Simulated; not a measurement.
# Random alloy of the diamond Si-Ge line, x = 0.25 (64 atoms): from LDA to hybrid functionals

What does exact exchange change in random alloy of the diamond Si-Ge line, x = 0.25 (64 atoms)?

Program: an electronic-structure code. Level of theory: Kohn-Sham DFT, PBE, PAW (set soft_2), plane waves. Results are calculated unless marked as measured.

### 1. The structure

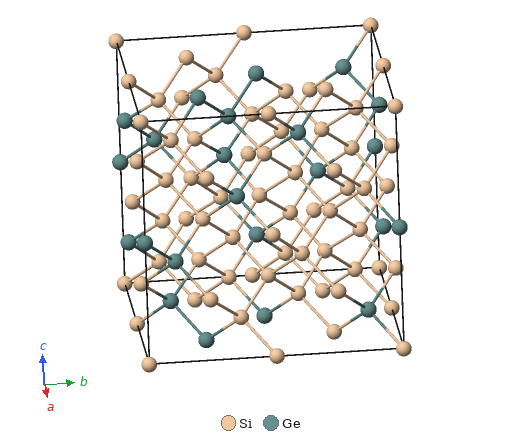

Start, viewed slightly off an axis; silicon light orange, germanium teal. Bonds to atoms that aren't drawn are left out. Some periodic images of atoms are drawn too.

The cell holds 64 atoms: 48 Si and 16 Ge. Cell: a = 11.084 Å, b = 11.084 Å, c = 11.084 Å, α = 90.0°, β = 90.0°, γ = 90.0°. It derives from Si (diamond Si-Ge) and Ge, repeated 2×2×2. Diamond Si-Ge: 64 atoms, 16 of 64 Si sites given to Ge at random, cell and internal coordinates interpolated linearly between the end members (Vegard's rule); not relaxed, displaced by a Gaussian of 0.02 Å. Lattice constants are starting values near those of PBE.

Before any run, some limits are plain. The host structure and its lattice constant were typed by rule, without a check against the phase diagram. Sampling is at Γ alone, for a cell whose shortest periodic width is 11 Å.

### 2. Plane-wave single point

This run is the reference for what follows, at a cutoff of 420 eV.

Contents of input.yaml:

```yaml
crystal:
  lattice:
    - [11.0835, 0.0, 0.0]
    - [0.0, 11.0835, 0.0]
    - [0.0, 0.0, 11.0835]
  atoms:
    - { symbol: Si, position: [0.00293, 0.9989, 0.99905] }
    - { symbol: Si, position: [0.12306, 0.12656, 0.12085] }
    - { symbol: Si, position: [0.00315, 0.24863, 0.25058] }
    - { symbol: Si, position: [0.12455, 0.37764, 0.37128] }
    - { symbol: Ge, position: [0.24942, 0.99931, 0.25205] }
    - { symbol: Si, position: [0.37302, 0.12469, 0.37342] }
    - { symbol: Si, position: [0.25008, 0.25105, 0.99801] }
    - { symbol: Si, position: [0.37707, 0.37663, 0.12591] }
    - { symbol: Ge, position: [0.00163, 0.99877, 0.49978] }
    - { symbol: Ge, position: [0.12331, 0.12452, 0.62596] }
    - { symbol: Si, position: [0.99875, 0.24928, 0.74876] }
    - { symbol: Si, position: [0.12347, 0.37379, 0.87498] }
    - { symbol: Ge, position: [0.24798, 0.00042, 0.753] }
    - { symbol: Si, position: [0.37634, 0.12465, 0.8734] }
    - { symbol: Si, position: [0.24865, 0.25305, 0.50009] }
    - { symbol: Ge, position: [0.37385, 0.37534, 0.62879] }
    - { symbol: Si, position: [0.00022, 0.50111, 0.00054] }
    - { symbol: Si, position: [0.12436, 0.62294, 0.12437] }
    - { symbol: Si, position: [0.99962, 0.75106, 0.25151] }
    - { symbol: Si, position: [0.12668, 0.87552, 0.3766] }
    - { symbol: Ge, position: [0.24864, 0.50226, 0.25093] }
    - { symbol: Si, position: [0.37446, 0.62588, 0.37486] }
    - { symbol: Si, position: [0.25204, 0.75274, 0.00394] }
    - { symbol: Si, position: [0.37248, 0.87239, 0.12409] }
    - { symbol: Si, position: [0.00029, 0.50158, 0.50057] }
    - { symbol: Si, position: [0.12135, 0.62445, 0.62649] }
    - { symbol: Si, position: [0.00042, 0.75138, 0.7496] }
    - { symbol: Ge, position: [0.12464, 0.87534, 0.87574] }
    - { symbol: Si, position: [0.25036, 0.50021, 0.74879] }
    - { symbol: Si, position: [0.37568, 0.62522, 0.87704] }
    - { symbol: Ge, position: [0.25216, 0.75033, 0.49932] }
    - { symbol: Si, position: [0.37385, 0.87576, 0.62514] }
    - { symbol: Si, position: [0.49938, 8.0e-05, 0.99888] }
    - { symbol: Ge, position: [0.62626, 0.12419, 0.12721] }
    - { symbol: Si, position: [0.50073, 0.25107, 0.24802] }
    - { symbol: Si, position: [0.62531, 0.37634, 0.37328] }
    - { symbol: Si, position: [0.74952, 6.0e-05, 0.24752] }
    - { symbol: Ge, position: [0.87557, 0.12653, 0.37345] }
    - { symbol: Ge, position: [0.75063, 0.24763, 0.99993] }
    - { symbol: Si, position: [0.87208, 0.37702, 0.12574] }
    - { symbol: Si, position: [0.49996, 0.9986, 0.5023] }
    - { symbol: Si, position: [0.62855, 0.12165, 0.62723] }
    - { symbol: Si, position: [0.50294, 0.25061, 0.74784] }
    - { symbol: Ge, position: [0.62656, 0.37467, 0.87391] }
    - { symbol: Si, position: [0.74778, 0.00099, 0.75143] }
    - { symbol: Si, position: [0.87387, 0.12594, 0.87294] }
    - { symbol: Si, position: [0.75145, 0.25008, 0.49966] }
    - { symbol: Ge, position: [0.87482, 0.37657, 0.62635] }
    - { symbol: Ge, position: [0.50096, 0.50025, 0.00014] }
    - { symbol: Si, position: [0.62612, 0.62542, 0.12623] }
    - { symbol: Si, position: [0.49944, 0.74561, 0.25187] }
    - { symbol: Si, position: [0.62895, 0.8758, 0.37482] }
    - { symbol: Si, position: [0.74975, 0.49979, 0.25003] }
    - { symbol: Si, position: [0.87298, 0.62407, 0.3732] }
    - { symbol: Si, position: [0.75045, 0.74946, 0.00089] }
    - { symbol: Ge, position: [0.87468, 0.87678, 0.12539] }
    - { symbol: Si, position: [0.50395, 0.49658, 0.49883] }
    - { symbol: Si, position: [0.62663, 0.62956, 0.62455] }
    - { symbol: Si, position: [0.50008, 0.74959, 0.7524] }
    - { symbol: Si, position: [0.62448, 0.87623, 0.87442] }
    - { symbol: Si, position: [0.7477, 0.50057, 0.75091] }
    - { symbol: Ge, position: [0.87733, 0.6248, 0.87389] }
    - { symbol: Si, position: [0.75102, 0.75043, 0.50051] }
    - { symbol: Si, position: [0.87487, 0.87709, 0.62567] }
kpoints:
  mp_grid: { grid: [1, 1, 1] }
hamiltonian:
  xc: pbe
scf:
  occupations: { method: fermi_dirac, width: 0.025 }
output:
  forces: true
  stress: true
  populations: true
  dos:
    method: { smearing: { sigma: 0.08 } }
    de: 0.1
    projected: { site_lists: { Ge: [Ge], Si: [Si] } }
  eigenvalues: true
  write_density: true
  write_potential: true
  volumetric_format: npy
```

Started as:

```bash
$ dft run input.yaml --threads 4 --pin off --max-ram 15872MiB --backend cpu --events-out ev --progress --plain --runs-dir out
```

Numbers of over 12 decimals in the logs are rounded to 6 here.

Output:

```text
Engine: dft, x86_64-unknown-linux-gnu
Pseudopotentials: kind: paw
Pseudopotential: Si, paw, valence charge 4, recommended cutoff 420 eV (normal), Si.paw
Pseudopotential: Ge, paw, valence charge 14, recommended cutoff 420 eV (normal), Ge.paw
[... 5 lines on functional and potentials left out ...]
Crystal: 64 atoms, lattice volume = 1361.541 Å³
Basis set: ecut = 420 eV, 26745 PW (Γ), exchange–correlation on 150×150×150 points (8 copies of the dense FFT grid, shifted against one another)
Bands: 272, of which v1, the nominal top of the filled ones, is band 208 counted from 1 (207 counted from 0)
Symmetry: 1 space group operations
Space group: P1 (ITA 1), of the structure as read, at distance tolerance 1.1e-4 Å
k-points: 1
[... 5 lines on functional and potentials left out ...]
Initial density: superposition of atomic densities (neutral atoms: chi_scale 0, normalization atom), corrected by the library's trained network
Initial wavefunctions: pseudopotential atomic-orbital guess
Functional: x = pbe(κ = 0.804, μ = 0.219515), c = pbe(β = 0.066725)
SCF iter   1: F=—  HF=-99229.906170 eV  |F-HF|=—  |Δ(HF+E_count)|=         —  Δρ=1.84e-3  dr2=6.95e-2  ethr=1.77e-3  ⟨swp⟩=7.0  Hψ=1204  notcnv=0  defer=19
preconditioner: auto → Resta (q_TF=auto, 2.239 Å⁻¹)  ε∞=5.1  [insulator: Δε(μ)=0.659 eV  Ē_g=7.910 eV  σ=0.025 eV  W_gap=1.00  n_scr=250 (ndim 8)  ℏωp=16.1 eV  f_vac=0.000  D(μ)=0.00/eV (n_scr^D=0)  ε∞_Penn≈5.1]
SCF iter   2: F=—  HF=-99229.890471 eV  |F-HF|=—  |Δ(HF+E_count)|=   1.57e-2  Δρ=1.13e-3  dr2=2.67e-2  ethr=1.67e-5  ⟨swp⟩=2.0  Hψ=527  notcnv=0  defer=48
SCF iter   3: F=—  HF=-99229.890933 eV  |F-HF|=—  |Δ(HF+E_count)|=   4.62e-4  Δρ=6.55e-4  dr2=5.46e-3  ethr=6.43e-6  ⟨swp⟩=2.0  Hψ=441  notcnv=0  defer=48
SCF iter   4: F=—  HF=-99229.886331 eV  |F-HF|=—  |Δ(HF+E_count)|=   4.60e-3  Δρ=2.04e-4  dr2=4.94e-4  ethr=1.31e-6  ⟨swp⟩=2.0  Hψ=432  notcnv=0  defer=48
SCF iter   5: F=—  HF=-99229.886585 eV  |F-HF|=—  |Δ(HF+E_count)|=   2.54e-4  Δρ=5.73e-5  dr2=4.83e-5  ethr=1.19e-7  ⟨swp⟩=2.0  Hψ=432  notcnv=0  defer=48
SCF iter   6: F=—  HF=-99229.885989 eV  |F-HF|=—  |Δ(HF+E_count)|=   5.97e-4  Δρ=1.13e-5  dr2=1.72e-6  ethr=1.16e-8  ⟨swp⟩=2.0  Hψ=432  notcnv=0  defer=48
SCF iter   7: F=—  HF=-99229.885992 eV  |F-HF|=—  |Δ(HF+E_count)|=   3.62e-6  Δρ=3.58e-6  dr2=2.06e-7  ethr=4.12e-10  ⟨swp⟩=2.0  Hψ=432  notcnv=0  defer=48
SCF iter   8: F=-99229.885992 eV  HF=-99229.885992 eV  |F-HF|=8.15e-9  |Δ(HF+E_count)|=   3.26e-9  Δρ=1.40e-6  dr2=1.93e-8  ethr=2.40e-11  ⟨swp⟩=21.0  Hψ=2428  notcnv=0
SCF 1 converged in 8 iterations: F = -99229.885992 eV  dr2 = 1.93e-8
  greatest PAW one-centre occupation: 0.998 electrons in one spin orbital (limit 2), on the Ge atom at site 12 (counted from 0), in its partial waves of l = 2
SCF converged after 8 iterations
Free energy (F): -99229.885992 eV
Harris-Foulkes:  -99229.885992 eV  (|F-HF|=8.15e-9)
Internal energy: -99229.885987 eV  (E = F + TS)
E sigma→0 (E₀):  -99229.885990 eV
Entropy (-TS):   -0.000005 eV (-0.000 meV/atom)
Fermi energy:    6.968937 eV
--- Per-component energies (eV) ---
  E_band       = -2436.254792
  E_kinetic    = 3715.518670
  E_local      = -51613.929848  (includes V_loc(G=0)·N_el)
  E_nonlocal   = 7943.121278
  E_hartree    = 22969.387728
  E_xc         = -3847.411406
  E_vxc        = -3264.605529  (∫ρ·V_xc dr)
  E_paw        = -56946.433743  (= ΣΔE_a)
  E_vpaw       = -5155.155339  (= ΣTr[D̂ρ^β])
  E_aug_tail   = 0.004453  (compensation charges beyond the density's cutoff)
  E_ewald      = -21450.143119
  E_smearing   = -0.000005  (= −TS)
  E_closure    = 0.000000  (closes the sum)
  Σ components = -99229.885992   (vs F -99229.885992, Δ=0.00e0)
--- Forces (eV/Å), atoms counted from 1 ---
  atom   1  Si    -0.67289712     0.73950619    -0.06340922
  atom   2  Si     0.28189549     0.02501802     0.17987472
  atom   3  Si    -0.23777339     0.62463858    -0.62754953
  atom   4  Si    -0.21510225    -0.42511659     0.81372816
  atom   5  Ge    -0.19735329     0.14436516    -0.62695040
  atom   6  Si     0.61194942     0.51406590     0.62618235
  atom   7  Si     0.24377218    -0.00906958     0.15052163
  atom   8  Si    -0.39828114    -0.50855230    -0.11632922
  atom   9  Ge    -0.31334067    -0.30330205    -0.07621413
  atom  10  Ge     0.26144378     0.67501818    -0.16083253
  atom  11  Si    -0.01575877     0.14646969     0.58713853
  atom  12  Si     0.09722706     0.17600496    -0.12221324
  atom  13  Ge     0.77138929     0.05631452    -0.39607312
  atom  14  Si     0.26011507     0.47732531     0.29634199
[...]
atom  63  Si     0.19294310     0.14404516    -0.11880740
  atom  64  Si    -0.24408003    -0.36864966     0.23706259
  max |Σ_I F_I| component: 1.92e-6 eV/Å
--- Stress (GPa, compression-positive) ---
        0.294627       0.093412      -0.119850
        0.093412       0.313283       0.128339
       -0.119850       0.128339       0.312164
  P = ⅓ Tr σ = 0.3067 GPa (3.067 kbar)
--- Band table (eV) ---
  k-point 0: bands = ["-17.8467", "-17.8420", "-17.8129", "-17.8033", [... 256 levels ...], "10.9284", "10.9465", "10.9670", "10.9856", "11.0180", "11.0513", "11.1324", "11.1463", "11.1815", "11.1915", "11.2087", "11.2126"]
--- Löwdin populations: 64 sites ---
  site symbol       q [e]
     0     Si      3.9270
     1     Si      3.9499
     2     Si      3.9465
[...]
63     Si      3.9528
  spilling = 0.004881 (of n_electrons = 416.000000)
```

The job ended after 15 s (4 threads of Intel Xeon Platinum 8259CL at 2.50GHz (Skylake/Cascade Lake), shared host; peak memory 1.4 GiB; 43 s of CPU time).

Numbers from this run:

| Property | Result |
| --- | --- |
| free energy | -99229.8860 eV |
| free energy per atom | -1550.4670 eV/atom |
| SCF cycles | 8 |
| pressure | 0.3067 GPa |
| r.m.s. force component | 0.3636 eV/Å |
| longest force | 1.023 eV/Å |
| Fermi energy | 6.969 eV |
| gap (highest filled to lowest empty level) | 0.6453 eV |
| spilling of the projection | 0.004881 |

The r.m.s. force component of 0.36 eV/Å and the pressure of 0.31 GPa set the scale for the differences below.

(Continued in part 2 of 4.)

[Logs are printed without paths, hosts, clocks, repeated set-up lines and the standing remarks that a program may print on its own settings, such as how far it seeks lower states.]

[Hosts, paths, dates, database ids (printed as entryN), source tags and the programs' standing remarks are cut or masked in the printed files.]
